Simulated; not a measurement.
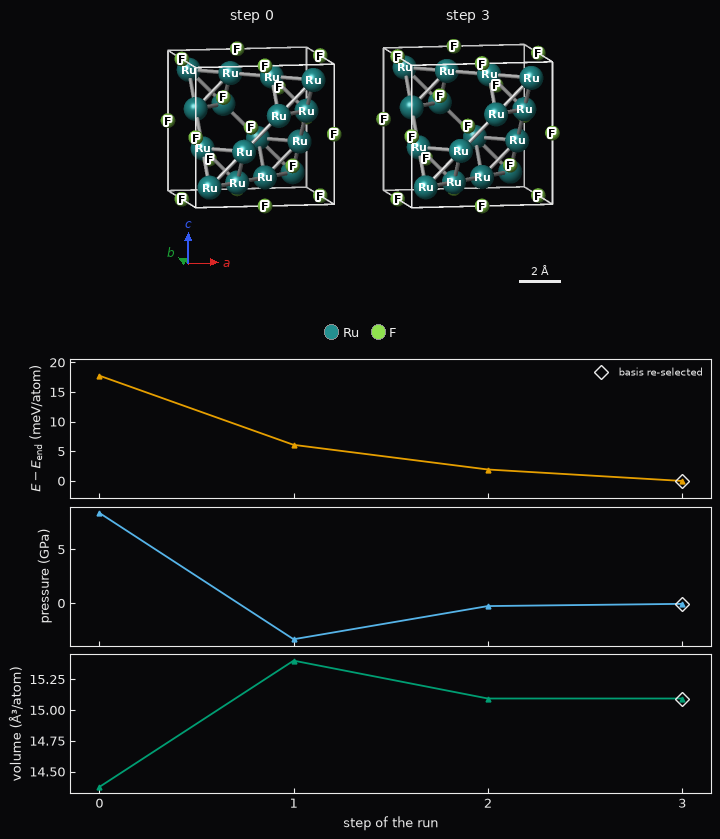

First and last geometry of a relaxation of solid Ru$_{2}$F (a generated structure, set up in Fd-3m) (coarse preliminary run), with the history of the run. A ball-and-stick model of the conventional cell (4 times the calculation's cell), seen slightly off an axis. Lengths and directions refer to the drawn axes.

These are results of an electronic-structure code, DFT PBE, scalar-relativistic, plane waves, PAW, not measurements. Settings: plane-wave cutoff 420 eV; k-point mesh 4 × 4 × 4; occupations gaussian; smearing width 0.1 eV; collinear spin; cell and atoms relaxed; force threshold 0.04 eV/Å; at most 70 steps.

> Read the history and describe the run.

It converged. No atom moves by more than 0.005 Å relative to the cell. The volume changes by +5.0 %, with a = b = c 7.014 → 7.129 Å (+1.6 %). Some distances before and after: Ru–Ru 2.480 → 2.520 Å. The space group stays Fd-3m (No. 227). After 2 accepted moves (3 points after the start) the energy has fallen by 17.8 meV per atom. All forces vanish by symmetry, so only the cell relaxes. The pressure goes from 8.39 to −0.06 GPa. The SCF was repeated once at an unchanged geometry on a basis and grid sized afresh for the cell, which shifted the energy by 1.9 meV per atom at most. The program noted that the starting moments weren't kept. The run may lie on a higher electronic state than the lowest, so the end point isn't shown to be the ground-state structure.

The PBE cell relaxation behind this (6 atoms in its input) took 59 s of wall time on one thread of Intel Xeon Platinum 8488C (Sapphire Rapids), with a peak memory of 0.56 GiB. Launch command: `dft run input.yaml --threads 1 --pin off --max-ram 2560MiB --backend cpu --events-out ev --progress --plain --runs-dir out`. The host was shared, so the time is rough. The program was a development build.
